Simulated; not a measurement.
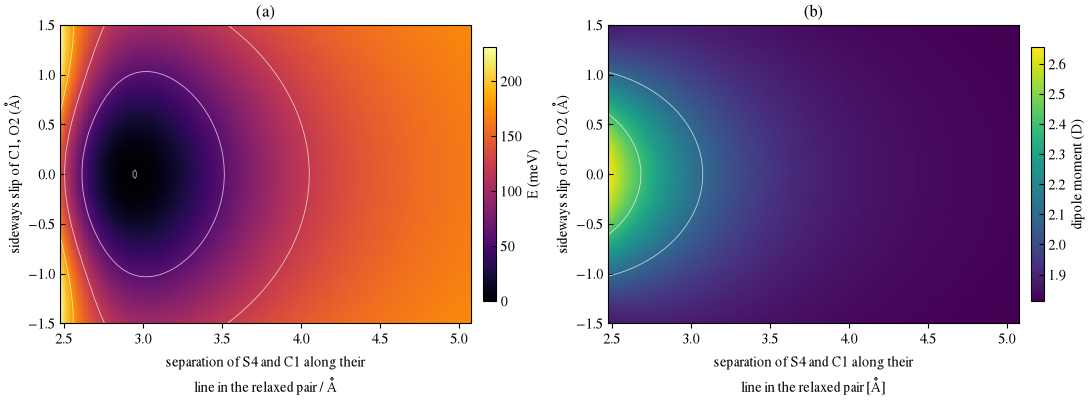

The pair CO···O₂S. 
- First axis: separation of S4 and C1 along their line in the relaxed pair. Second axis: sideways slip of C1, O2.
- Nothing is relaxed (both partners rigid).
- The grid has 15 × 15 points.
- Points are written as (first, second).
- Energies: meV, counted from the lowest grid point.
- All numbers below come from RKS SPW92 (LDA)/def2-SVPD.

Panel (a) is the energy; panel (b) is the computed dipole moment, in D.

In the figure: a smooth colour map with a few white contour lines. Between grid points the surface is interpolated.

How does the dipole moment vary over the map, and what is it at the lowest grid point?

Leaving out the highest fifth of the energies, it runs from 1.82 D at (4.569 Å, −1.286 Å) to 2.65 D at (2.474 Å, 0.000 Å). At the lowest grid point, (2.924 Å, 0.000 Å), it is 2.19 D.

```csv
"second ↓, first →",2.474,2.539,2.645,2.775,2.924,3.089,3.268,3.459,3.662,3.875,4.097,4.329,4.569,4.818,5.074
1.500,1.87,1.87,1.88,1.88,1.88,1.87,1.86,1.85,1.84,1.83,1.83,1.82,1.82,1.81,1.81
1.286,1.95,1.95,1.94,1.93,1.92,1.90,1.88,1.87,1.85,1.84,1.83,1.83,1.82,1.82,1.81
1.071,2.07,2.06,2.03,2.00,1.97,1.94,1.91,1.89,1.87,1.85,1.84,1.83,1.82,1.82,1.82
0.857,2.22,2.19,2.14,2.08,2.03,1.98,1.94,1.91,1.88,1.86,1.85,1.84,1.83,1.82,1.82
0.643,2.38,2.33,2.25,2.17,2.09,2.02,1.97,1.93,1.89,1.87,1.85,1.84,1.83,1.82,1.82
0.429,2.52,2.45,2.35,2.24,2.14,2.06,1.99,1.94,1.90,1.88,1.86,1.84,1.83,1.82,1.82
0.214,2.62,2.54,2.42,2.29,2.18,2.08,2.01,1.95,1.91,1.88,1.86,1.84,1.83,1.82,1.82
0.000,2.65,2.57,2.44,2.31,2.19,2.09,2.01,1.95,1.91,1.88,1.86,1.84,1.83,1.82,1.82
−0.214,2.62,2.54,2.42,2.29,2.18,2.08,2.01,1.95,1.91,1.88,1.86,1.84,1.83,1.82,1.82
−0.429,2.52,2.45,2.35,2.24,2.14,2.06,1.99,1.94,1.90,1.88,1.86,1.84,1.83,1.82,1.82
−0.643,2.38,2.33,2.25,2.17,2.09,2.02,1.97,1.93,1.89,1.87,1.85,1.84,1.83,1.82,1.82
−0.857,2.22,2.19,2.14,2.08,2.03,1.98,1.94,1.91,1.88,1.86,1.85,1.84,1.83,1.82,1.82
−1.071,2.07,2.06,2.03,2.00,1.97,1.94,1.91,1.89,1.87,1.85,1.84,1.83,1.82,1.82,1.82
−1.286,1.95,1.95,1.95,1.93,1.92,1.90,1.88,1.87,1.85,1.84,1.83,1.83,1.82,1.82,1.81
−1.500,1.87,1.87,1.88,1.88,1.88,1.87,1.86,1.85,1.84,1.83,1.83,1.82,1.82,1.81,1.81
```

Cost: the run behind this (5 atoms in its input) took 13 min of wall time on one thread of Arm Neoverse N1. Launch command: `dft run input.yaml --threads 1 --pin off --max-ram 2560MiB --backend cpu --events-out ev --progress --plain --runs-dir out`. The host was shared, so the time is rough. The program was a development build.
